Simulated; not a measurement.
## Electronic structure of C2H12N2Si2 in real space

Input

```
crystal:
  periodic: [false, false, false]
  atoms:
    - symbol: C
      position_ang: [-2.749019, -1.642503, -2.261996]
    - symbol: C
      position_ang: [2.200757, 0.439000, 0.608152]
    - symbol: "N"
      position_ang: [-1.759378, -0.852921, -1.573103]
    - symbol: "N"
      position_ang: [0.110583, 1.257786, -1.386948]
    - symbol: Si
      position_ang: [-0.338328, -0.164578, -2.269811]
    - symbol: Si
      position_ang: [1.673433, 1.658290, -0.714959]
    - symbol: H
      position_ang: [-2.604671, -2.735319, -2.158724]
    - symbol: H
      position_ang: [-3.771097, -1.409981, -1.915121]
    - symbol: H
      position_ang: [-2.719283, -1.416290, -3.339595]
    - symbol: H
      position_ang: [-1.783470, -0.944968, -0.563057]
    - symbol: H
      position_ang: [-0.700198, 0.057891, -3.706118]
    - symbol: H
      position_ang: [0.909933, -1.000433, -2.235158]
    - symbol: H
      position_ang: [-0.604020, 1.974757, -1.297585]
    - symbol: H
      position_ang: [2.737029, 1.703425, -1.769498]
    - symbol: H
      position_ang: [1.539896, 3.030667, -0.132783]
    - symbol: H
      position_ang: [2.283308, -0.576123, 0.188998]
    - symbol: H
      position_ang: [1.469395, 0.412639, 1.430579]
    - symbol: H
      position_ang: [3.182974, 0.712796, 1.024859]
basis:
  gaussian: {orbitals: def2-SVPD}
hamiltonian: {xc: pbe0}
output: {forces: true, orbitals: {seedname: orbitals}}
```

Command:

```sh
dft run input.yaml --threads 4 --pin off --max-ram 7830MiB --events-out events.jsonl --progress --plain --runs-dir runs
```

Geometry: PBE0-D3(BJ)/def2-SVP.

Computed with an electronic-structure code, isolated molecule in a Gaussian basis; Kohn-Sham density functional theory, functional PBE0.

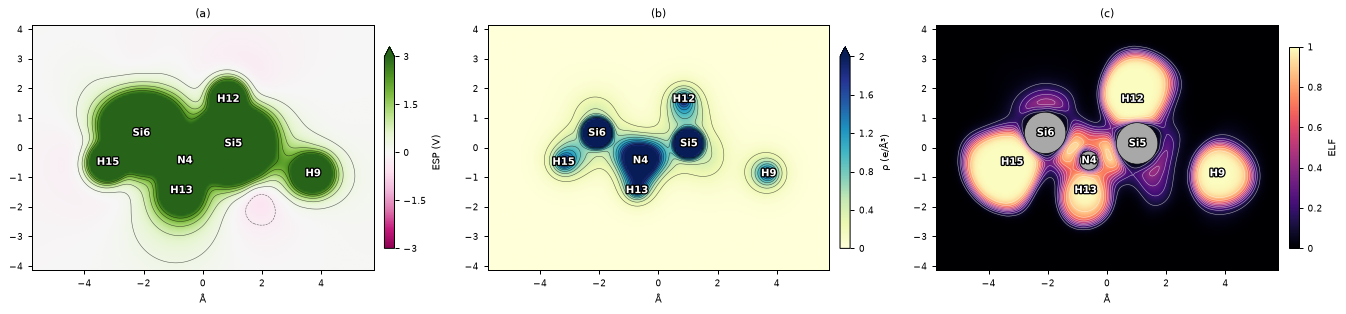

Figure 1. (a) molecular electrostatic potential; (b) total electron density; (c) ELF on the plane of atoms Si6, N4 and H13. Grey discs cover the atomic cores in the ELF map.

Question: Describe what can be read from this map.

Answer:
- Atoms in the plane: N, Si and H.
- Si–N (1.73 Å): the density is about 1.1 e/Å³ at the midpoint; the ELF peaks at about 0.90 between the atoms: a polar covalent bond.
- N–H (1.02 Å): ρ is about 2.7 e/Å³ halfway; the ELF climbs to about 1 towards the hydrogen, as it does in any bond to H; a covalent bond by its length.
- Si–H (1.50 Å): ρ is about 0.76 e/Å³ halfway; the ELF climbs to about 1 towards the hydrogen.
- In this plane, outside the dense part of the molecule, the potential is most negative (−0.5 V) near N3, which lies off the plane.

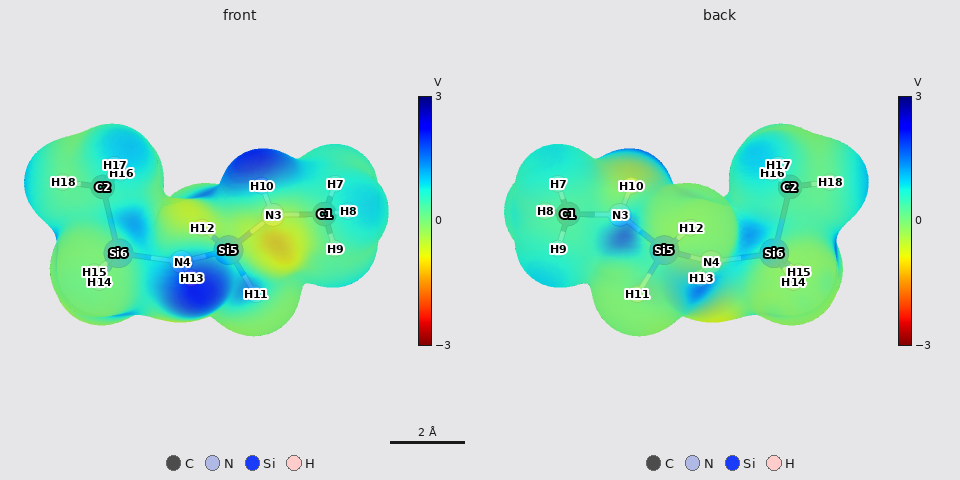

Figure 2. The electrostatic potential painted on the density surface at 0.004 e/bohr³, seen from the front and from behind; the colour scale runs from red (negative) to blue (positive).

Question: Describe the electrostatic potential map.

Answer: The most negative region (about −1.0 V) lies over N3, the most positive (about +2.2 V) over H10 and H13.

Question: How polar is the molecule by this calculation?

Answer: Its dipole moment is 1.63 D.

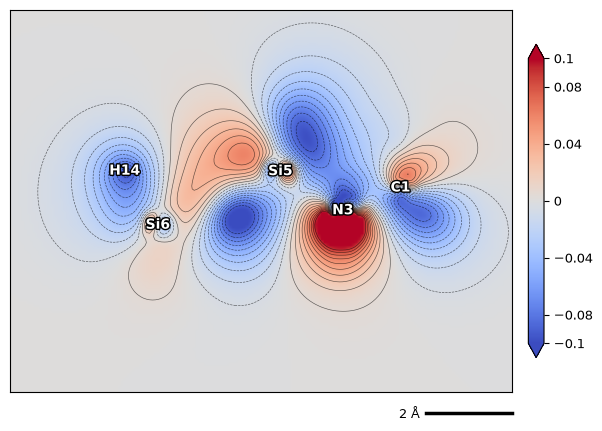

Figure 3. The HOMO on the plane of atoms C1, N3 and Si5 (values in Å⁻³ᐟ²; the overall sign is arbitrary).

Question: Where does this orbital lie, and at what energy?

Answer: Its weight (Hirshfeld) is mainly on N3 (about 50 %), C1 (about 10 %) and H12 (about 5 %). Its energy is −6.74 eV.

Run time: the run behind this (18 atoms in its input) took 6 s on 4 threads of Arm Neoverse V2. The host was shared, so the time is rough. The program was a development build.
